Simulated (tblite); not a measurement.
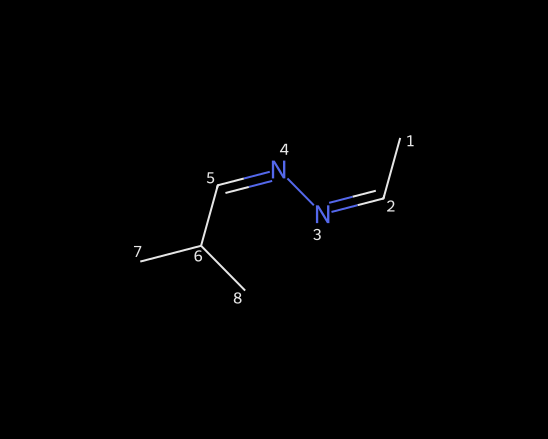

Skeletal drawing with numbered atoms; wedges and dashes mark any stereocentres. The configuration is that of a computed structure (GFN2-xTB).

**Assign CIP descriptors.**

C2=N3: Z; N4=C5: Z.

**Write the isomeric SMILES.**

C/C=N\N=C/C(C)C
